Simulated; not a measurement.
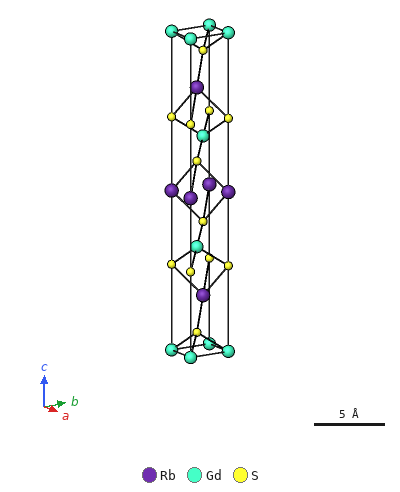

*The structure (ball-and-stick view of the cell 3 times as large as that of the calculation, set on its symmetry axes, seen slightly off an axis). An atom can appear more than once, as a periodic image.*

**Single-point calculation of RbGdS₂**

System: RbGdS₂ (R-3m, 4 atoms in the cell).
Method: DFT, PBE, plane waves, PAW, Ueff = 8 eV on Gd f.

The structure was built on a prototype by a generator; it need not be a known phase. The run did not end well.

### Input
```yaml
crystal:
  lattice:
    - [2.066483209, 1.193084637, 7.6848528406]
    - [-2.066483209, 1.193084637, 7.6848528406]
    - [0.0, -2.386169274, 7.6848528406]
  atoms:
    - { symbol: Rb, position: [0.5, 0.5, 0.5] }
    - { symbol: Gd, position: [0.0, 0.0, 0.0], spin: 7.69 }
    - { symbol: S, position: [0.2687183189, 0.2687183189, 0.2687183189] }
    - { symbol: S, position: [0.7312816811, 0.7312816811, 0.7312816811] }
  symmetry: { detect: false }
basis:
  ecutwfc: 420
kpoints:
  mp_grid: { grid: [9, 9, 9] }
hamiltonian:
  xc: pbe
  hubbard: { sites: [{ species: Gd, l: f, u_eff: 8.0 }], double_counting: amf }
scf:
  occupations: { method: gaussian, width: 0.02 }
  lower_state_search: "off"
  convergence: { dr2_threshold: 1.0e-05 }
output:
  forces: true
  eigenvalues: true
  stress: true
magnetization:
  spin_polarized: true
```

Launched with:
```bash
dft run input.yaml --threads 8 --pin off --max-ram 14336MiB --backend cpu --events-out ev --progress --plain --runs-dir out
```

### The program's output
```
Warning: scf.convergence.dr2_threshold = 1e-5 eV is looser than this run's default, which is 1e-7 eV or tighter. The error in the forces grows as the threshold's square root, so leave the key out unless less accurate forces are enough
Warning: output.stress: scf.convergence.dr2_threshold = 1e-5 eV is looser than the 4e-10 eV advised for a printed stress (1e-10 eV for each atom of the cell: 4). What an SCF threshold leaves in a stress goes as its square root, and in the free energy as the threshold itself, and one threshold admits the most on a small cell: of the crystals measured, under no hybrid functional and no lock of the moments, on runs that ended without the residual-converged pass, on stresses that held no estimate of that error, the worst erred by over 100 MPa in a component at 1e-7 eV an atom and by under 5 at 1e-10. Set scf.convergence.dr2_threshold to 4e-10 eV or tighter. The threshold is an SCF's pass mark: one that does not reach it within its budget of iterations ends unconverged, or closes short of it on a stop that the run arms, and scf.convergence.dr2_threshold's page says what that costs each kind of run
basis.fft_grid_basis auto: the FFT boxes are laid along the combinations [[1, 0, -1], [0, 1, -1], [0, 0, 1]] of the cell's own vectors, 4.133, 4.133 and 8.047 Å long. The dense box has 30×30×54 points. Along the cell's own vectors, as sized, it would have 54×54×54, 3.24 times as many. Of the 12 symmetry operations that the crystal satisfies within crystal.symmetry.tolerance (time reversal apart; of a slab, those that keep its plane) the dense box along the cell's own vectors carries 12, and the one as laid loses 8 of those. basis.fft_grid_basis: typed keeps the cell's own vectors: state it where this run's energies or levels are differenced outside the engine with another run's, or held beside a run that keeps those vectors.
Rb: projections on atomic orbitals take those of the free atom [Ar 3d10] 4s2 4p6 5s1, of charge +0.00 (hamiltonian.pseudopotentials.projection_atoms); the dataset's partial waves leave at most 2.5e-6 of an orbital's norm unspanned inside its sphere
Gd: projections on atomic orbitals take those of the free atom [Kr 4d10] 4f7 5s2 5p6 5d1 6s2, of charge +0.00 (hamiltonian.pseudopotentials.projection_atoms); the dataset's partial waves leave at most 2.5e-4 of an orbital's norm unspanned inside its sphere
S: projections on atomic orbitals take those of the free atom [Ne] 3s2 3p4, of charge +0.00 (hamiltonian.pseudopotentials.projection_atoms); the dataset's partial waves leave at most 1.6e-7 of an orbital's norm unspanned inside its sphere
Engine: dft, aarch64-unknown-linux-gnu
Pseudopotentials: kind: paw
Pseudopotential: Rb, paw, valence charge 9, recommended cutoff 420 eV (normal), Rb.paw
Pseudopotential: Gd, paw, valence charge 18, recommended cutoff 420 eV (normal), Gd.paw
Pseudopotential: S, paw, valence charge 6, recommended cutoff 420 eV (normal), S.paw
Functional definition: PBE
  parameter kappa = 0.804
  parameter beta = 0.06672455060314922
  exchange = pbe_x(kappa = kappa, mu = beta*pi^2/3)
  correlation = pbe_c(beta = beta)
Crystal: 4 atoms, lattice volume = 113.682 Å³
Basis set: ecut = 420 eV, 2209 PW (Γ), FFT grids on a1−a3, a2−a3, a3, exchange–correlation on 60×60×108 points (8 copies of the dense FFT grid, shifted against one another)
Bands: 29, of which v1, the nominal top of the filled ones, is band 20 counted from 1 (19 counted from 0)
Symmetry: 1 space group operations
k-points: 365 of 729 (time reversal used)
Non-local potential: Rb, projectors of the file, l = 0: 3, l = 1: 2, l = 2: 2
Non-local potential: Gd, projectors of the file, l = 0: 3, l = 1: 2, l = 2: 2, l = 3: 3
Non-local potential: S, projectors of the file, l = 0: 2, l = 1: 2, l = 2: 2
PAW form: soft (Blöchl's): semilocal exchange-correlation on the pseudo side does not see the compensation charge
PAW one-centre angular grid: Rb, 110 points (default); XC on 64 Gauss nodes
PAW one-centre angular grid: Gd, 590 points (default); XC on 64 Gauss nodes
PAW one-centre angular grid: S, 110 points (default); XC on 64 Gauss nodes
Initial density: superposition of atomic densities (chi_scale 0.1, normalization cell, long waves kept (reshape's long-wave potential 0.09 eV rms))
Starting moments: Σ|m| = 7.69 μB on 1 of 4 sites
Initial wavefunctions: pseudopotential atomic-orbital guess
Functional: x = pbe(κ = 0.804, μ = 0.2195149727645171), c = pbe(β = 0.06672455060314922)
iter 1 solved again at ethr=1.94e-3 eV; its pass at ethr=3.10e-3 eV (dr2=7.55e-1 eV) is discarded
SCF iter   1: F=—  HF=-14408.076712 eV  |F-HF|=—  |Δ(HF+E_count)|=         —  Δρ=1.27e-1 (↑1.25e-1 ↓1.27e-1)  dr2=7.54e-1  dr2_m=1.64e1  M=7.000 μB ∫|m|=7.142 μB  β_m=1.00  ethr=1.94e-3  ⟨swp⟩=1.0  Hψ=127250  notcnv=0
preconditioner: auto → Resta (q_TF=auto, 2.283 Å⁻¹)  ε∞=5.2  [insulator: Δε(μ)=0.576 eV  Ē_g=9.566 eV  σ=0.020 eV  W_gap=1.00  n_scr=28 (ndim 8)  ℏωp=19.7 eV  f_vac=0.000  D(μ)=0.00/eV (n_scr^D=0)  ε∞_Penn≈5.2]
spin=Collinear: Resta preconditioning applied to the charge; magnetization (m = ρ↑ − ρ↓) channel mixes plain (no charge-response kernel on spin).
SCF iter   2: F=—  HF=-14405.751034 eV  |F-HF|=—  |Δ(HF+E_count)|=    2.33e0  Δρ=1.89e-2 (↑1.29e-2 ↓1.89e-2)  dr2=3.59e-1  dr2_m=1.75e-1  M=7.000 μB ∫|m|=7.035 μB  β_m=1.00  ethr=1.93e-3  ⟨swp⟩=3.5  Hψ=55152  notcnv=0  defer=258
SCF iter   3: F=—  HF=-14408.094369 eV  |F-HF|=—  |Δ(HF+E_count)|=    2.34e0  Δρ=5.97e-3 (↑5.97e-3 ↓5.50e-3)  dr2=1.50e-1  dr2_m=1.31e-3  M=7.000 μB ∫|m|=7.008 μB  β_m=1.00  ethr=9.20e-4  ⟨swp⟩=2.1  Hψ=38507  notcnv=0  defer=439
SCF iter   4: F=—  HF=-14409.729465 eV  |F-HF|=—  |Δ(HF+E_count)|=    1.64e0  Δρ=3.16e-3 (↑1.88e-3 ↓3.16e-3)  dr2=3.48e-2  dr2_m=1.75e-3  M=7.000 μB ∫|m|=7.023 μB  β_m=1.00  ethr=3.83e-4  ⟨swp⟩=2.8  Hψ=47071  notcnv=0  defer=1076
SCF iter   5: F=—  HF=-14410.440554 eV  |F-HF|=—  |Δ(HF+E_count)|=   7.11e-1  Δρ=1.18e-3 (↑1.18e-3 ↓9.52e-4)  dr2=3.82e-3  dr2_m=3.33e-4  M=7.000 μB ∫|m|=7.025 μB  β_m=1.00  ethr=8.93e-5  ⟨swp⟩=3.0  Hψ=45773  notcnv=0  defer=1184
SCF iter   6: F=—  HF=-14410.816547 eV  |F-HF|=—  |Δ(HF+E_count)|=   3.76e-1  Δρ=6.80e-4 (↑4.22e-4 ↓6.80e-4)  dr2=1.27e-3  dr2_m=1.57e-4  M=7.000 μB ∫|m|=7.025 μB  β_m=0.30  ethr=9.80e-6  ⟨swp⟩=3.0  Hψ=47545  notcnv=0  defer=1282
Mixer restart at iter 6: flushing history
spin-set hold released at iteration 6 (site moments contracting): the magnetisation degrees of freedom join the quasi-Newton model from the next iteration; the mixer history was flushed
SCF iter   7: F=—  HF=-14410.992998 eV  |F-HF|=—  |Δ(HF+E_count)|=   1.76e-1  Δρ=5.10e-4 (↑3.86e-4 ↓5.10e-4)  dr2=3.12e-4  dr2_m=1.51e-4  M=7.000 μB ∫|m|=7.028 μB  β_m=0.65  ethr=3.25e-6  ⟨swp⟩=2.6  Hψ=42058  notcnv=0  defer=1358
SCF iter   8: F=—  HF=-14411.170341 eV  |F-HF|=—  |Δ(HF+E_count)|=   1.77e-1  Δρ=3.29e-4 (↑3.29e-4 ↓2.25e-4)  dr2=1.09e-4  dr2_m=5.62e-5  M=7.000 μB ∫|m|=7.035 μB  β_m=0.77  ethr=8.00e-7  ⟨swp⟩=3.2  Hψ=54109  notcnv=0  defer=1399
SCF iter   9: F=—  HF=-14411.170370 eV  |F-HF|=—  |Δ(HF+E_count)|=   2.88e-5  Δρ=1.34e-4 (↑1.34e-4 ↓1.06e-4)  dr2=5.47e-5  dr2_m=4.29e-6  M=7.000 μB ∫|m|=7.036 μB  β_m=0.85  ethr=2.79e-7  ⟨swp⟩=2.0  Hψ=32966  notcnv=0  defer=1399
SCF iter  10: F=—  HF=-14411.170401 eV  |F-HF|=—  |Δ(HF+E_count)|=   3.06e-5  Δρ=1.45e-4 (↑8.19e-5 ↓1.45e-4)  dr2=6.95e-5  dr2_m=1.14e-6  M=7.000 μB ∫|m|=7.035 μB  β_m=0.62  ethr=1.40e-7  ⟨swp⟩=2.0  Hψ=36583  notcnv=0  defer=1399
iter 11 met the thresholds in force, and the SCF goes on: an eigenvalue changes by 1.50 meV, over its tolerance of 0.50 meV (output.eigenvalues, Limitations)
SCF iter  11: F=-14411.170378 eV  HF=-14411.170375 eV  |F-HF|=2.86e-6  |Δ(HF+E_count)|=   2.57e-5  Δρ=1.86e-5 (↑1.44e-5 ↓1.86e-5)  dr2=1.52e-6  dr2_m=8.89e-8  M=7.000 μB ∫|m|=7.036 μB  β_m=0.81  ethr=2.56e-8  ⟨swp⟩=9.1  Hψ=110284  notcnv=0
iter 12 met the thresholds in force, and the SCF goes on: an eigenvalue changes by 2.64 meV, over its tolerance of 0.50 meV (output.eigenvalues, Limitations)
SCF iter  12: F=-14411.170378 eV  HF=-14411.170378 eV  |F-HF|=5.15e-8  |Δ(HF+E_count)|=   3.45e-6  Δρ=5.34e-6 (↑5.14e-6 ↓5.34e-6)  dr2=1.78e-7  dr2_m=6.09e-10  M=7.000 μB ∫|m|=7.036 μB  β_m=1.00  ethr=3.89e-9  ⟨swp⟩=3.1  Hψ=76781  notcnv=0
```

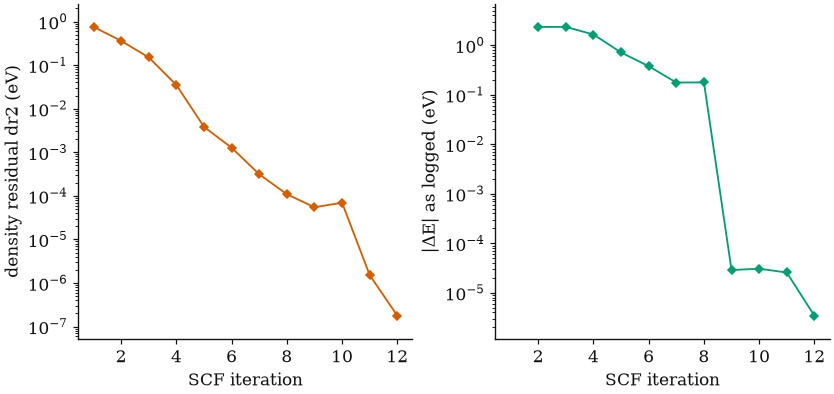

*Convergence of the self-consistent field: density residual dr2 and size of the energy change against the SCF iteration.*

The run ended after 12 iterations.

```
Mixer restart at iter 12: flushing history
```

### What the run reported

| quantity | value |
| --- | --- |
| outcome | stopped at the time limit |
| space group (tolerance 0.01 Å) | R-3m (166) |
| hardware | 8 threads of Arm Neoverse V2, 24 GiB of memory available, shared host |
| wall time | 45 s (CPU time 5.9 min) |
| peak memory | 2.1 GiB |

Settings chosen away from the usual ones: scf.convergence.dr2_threshold set to 1e-05; hamiltonian.hubbard set to {"sites": [{"species": "Gd", "l": "f", "u_eff": 8.0}], "double_counting": "amf"}; crystal.symmetry set to {"detect": false}. The run was cut off by its time limit, so the output is incomplete. The program warns: the SCF threshold is loose for the printed forces; the SCF threshold is looser than advised for the printed stress.
